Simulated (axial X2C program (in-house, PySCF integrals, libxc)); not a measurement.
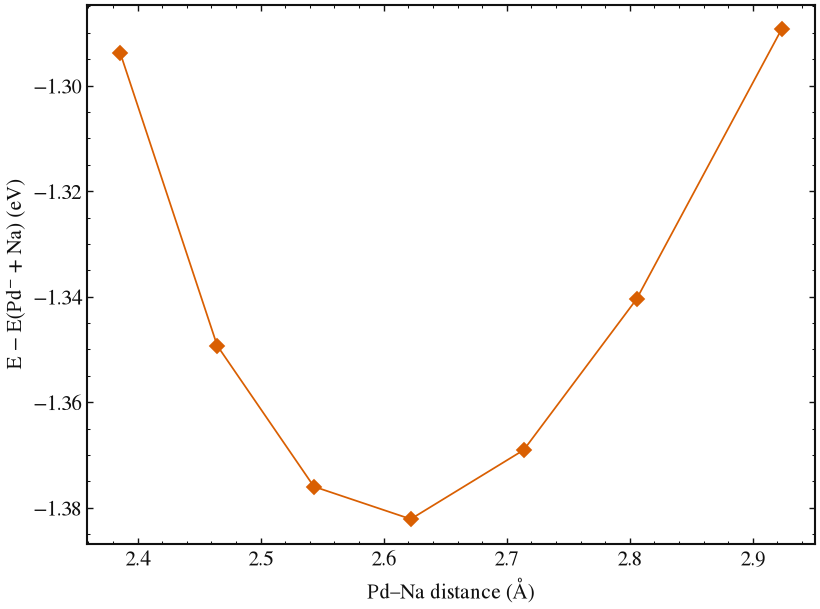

Energy at 7 bond lengths, for one set of occupations held fixed; the line joins the points. A polynomial of degree 5 through 7 points gives rₑ = 2.609 Å, ωₑ = 196.4 cm⁻¹, ωₑxₑ = 0.72 cm⁻¹ and Bₑ = 0.1311 cm⁻¹. The minimum lies 1.38 eV below Pd⁻ + Na, each computed as one determinant at the same level.

**Relativistic diatomic calculation for PdNa⁻**

System: PdNa⁻, single determinant with M_S = 0 and |Λ| = 0.
Method: B3LYP, spin-free X2C-1e, Pd dyall-acv3z, Na dyall-av3z (cores contracted) (axial X2C program (in-house, PySCF integrals, libxc)).

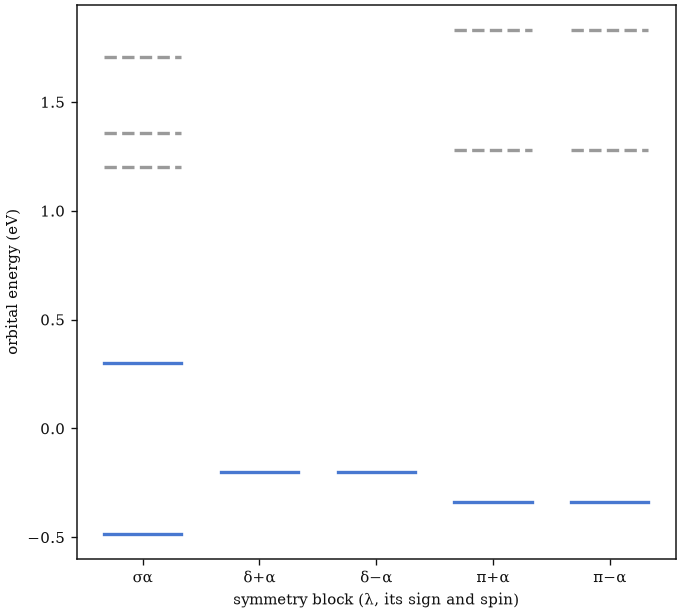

Orbital energies near the frontier at 2.62 Å, filled (solid) and empty (dashed); a label such as π−α means λ = −1 and α spin, and the β levels equal the α ones. The highest filled orbital (σα; 47 % Na s, 37 % Pd s) lies at 0.30 eV, the lowest empty one (σα; 75 % Na p, 23 % Na s) at 1.20 eV. A filled level above zero is held only by the finite basis .

Input and output of the run follow.

## Input file
```
{"zs": [46, 11], "q": -1, "bas": ["dyall-acv3z", "dyall-av3z"], "levels": ["PBE0", "HF", "B3LYP"], "cc": true, "r0": 2.75, "thr": -1.0, "nmax": 90, "npts": 10, "nst": 2, "ntry": 6}
```

The line is the task of a batch: nuclear charges, charge, bases, the levels to run, a first guess of the distance and further settings. This report covers B3LYP without spin-orbit coupling. The log is that of the reference distance 2.622 Å.

Launched within a batch (the task file carries these settings):
```bash
python <driver script> task.json out
```

## The program's output
```
spin-free X2C-1e  B3LYP
basis functions 235  fitting functions 1114  grid points 5084
iter        total energy     max residual
   1      -5208.004936804     6.67e-02
   2      -5208.006242373     7.31e-03
   3      -5208.006741242     1.05e-02
   4      -5208.006837358     9.45e-04
   5      -5208.006845173     1.49e-03
   6      -5208.006852224     3.06e-04
   7      -5208.006852834     1.35e-04
   8      -5208.006853109     8.43e-05
   9      -5208.006853234     6.50e-05
  10      -5208.006853262     1.18e-05
  11      -5208.006853279     1.63e-05
  12      -5208.006853282     4.89e-06
converged
one-electron -7404.26849096  Coulomb 2254.20118661  exact exchange -31.37682012  xc functional -128.68464670  nuclear repulsion 102.12191790
```

## The points of the curve

| R (Å) | E (hartree) | dipole (D; origin at the first atom, positive when the second is positive) | highest filled (eV) | lowest empty (eV) |
| --- | --- | --- | --- | --- |
| 2.386 | −5208.003610 | −4.36 | 0.31 | 1.20 |
| 2.465 | −5208.005645 | −4.59 | 0.31 | 1.20 |
| 2.543 | −5208.006627 | −4.83 | 0.30 | 1.20 |
| 2.622 | −5208.006853 | −5.07 | 0.30 | 1.20 |
| 2.714 | −5208.006372 | −5.37 | 0.29 | 1.20 |
| 2.805 | −5208.005322 | −5.67 | 0.28 | 1.21 |
| 2.924 | −5208.003440 | −6.06 | 0.27 | 1.21 |

## Results in brief

| quantity | value |
| --- | --- |
| outcome | converged; a filled level lies above zero |
| bond length rₑ | 2.609 Å |
| ωₑ | 196.4 cm⁻¹ |
| energy at the minimum | −5208.00686 hartree |
| depth below the fragments | 1.38 eV |
| hardware | 1 thread of Arm Neoverse V1, 24 GiB of memory available, shared host |
| wall time | 5.3 s |
| peak memory | 0.82 GiB |

## Remarks

The highest filled level (B3LYP, up to 0.31 eV) lies above zero. That is common for anions, where the functional's self-interaction leaves the outer electrons unbound; only the finite basis holds them, so such levels depend on it. Caveats: 7 of the 10 points asked for were kept.
